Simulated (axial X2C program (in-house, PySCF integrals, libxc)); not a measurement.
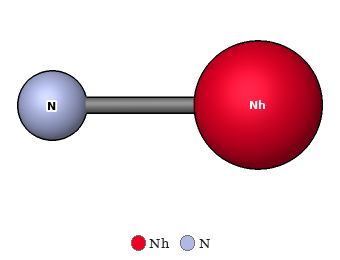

Figure 1. The molecule at the reference distance of 2.370 Å.

**Run report: NhN⁻, relativistic diatomic calculation**

System: NhN⁻, single determinant with M_S = 3/2 and |Λ| = 1.
Method: HF, spin-free X2C-1e, Nh dyall-av2z, N dyall-av2z (cores contracted) (axial X2C program (in-house, PySCF integrals, libxc)).

The input:
```
{"zs": [113, 7], "q": -1, "bas": ["dyall-av2z", "dyall-av2z"], "levels": ["PBE0", "HF", "PBE", "PW91"], "cc": false, "r0": 1.96, "npts": 10, "nst": 2, "ntry": 6, "opt": {"pick": 2}}
```

The line is the task of a batch: nuclear charges, charge, bases, the levels to run, a first guess of the distance and further settings. This report covers HF without spin-orbit coupling. The log is that of the reference distance 2.37 Å.

Hardware: 1 thread of Arm Neoverse N1, 16 GiB of memory available, shared host.

The run was one of a batch that the task file lists, launched with:
```bash
python <driver script> task.json out
```

Log:
```
spin-free X2C-1e  HF
basis functions 202  fitting functions 1080  grid points 5080
iter        total energy     max residual
   1     -48223.456945484     3.17e+00
   2     -48223.511503703     2.63e-02
   3     -48223.512961048     1.95e-03
   4     -48223.513384949     1.61e-03
   5     -48223.513545503     1.37e-03
   6     -48223.513812034     1.10e-03
   7     -48223.514079363     8.37e-04
   8     -48223.514247528     2.99e-04
   9     -48223.514269498     1.57e-04
  10     -48223.514276595     1.25e-04
  11     -48223.514278502     8.84e-05
  12     -48223.514279636     4.42e-05
  13     -48223.514280011     1.22e-05
  14     -48223.514280038     6.96e-06
  15     -48223.514280042     2.84e-06
  16     -48223.514280043     5.18e-07
converged
one-electron -65143.21783575  Coulomb 17465.78563366  exact exchange -722.69776312  xc functional 0.00000000  nuclear repulsion 176.61568516
```

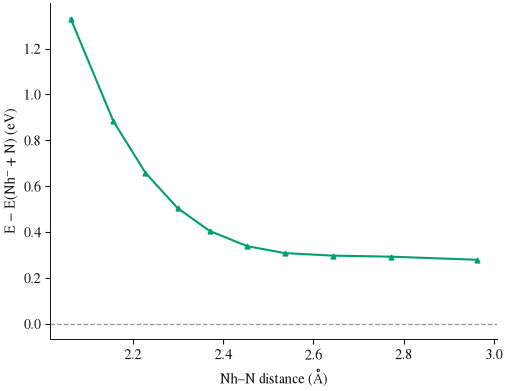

Figure 2. Energy at 10 bond lengths, for one set of occupations held fixed; the line joins the points. The lowest point is at 2.96 Å, the end of the range, so no minimum is bracketed. The whole curve lies above Nh⁻ + N, so the molecule isn't bound against them at this level.

What the run reported:

- outcome: converged; a filled level lies above zero
- largest ⟨S²⟩ along the curve: 4.45
- wall time: 10 s
- peak memory: 0.42 GiB

What is odd here:

One thing in this input was made odd on purpose: excited determinant (pick = 2.0). The program ran to the end. Its numbers are those of the input as typed; this run alone doesn't show how far the oddity moves them. The highest filled level (HF, up to 0.34 eV) lies above zero. Hartree–Fock in this basis doesn't bind the extra electron, and only the finite basis holds it. Hartree–Fock lacks correlation, so it usually binds too weakly. ⟨S²⟩ reaches 4.45 where a pure state of this multiplicity has 3.75, so the determinant is spin-contaminated.
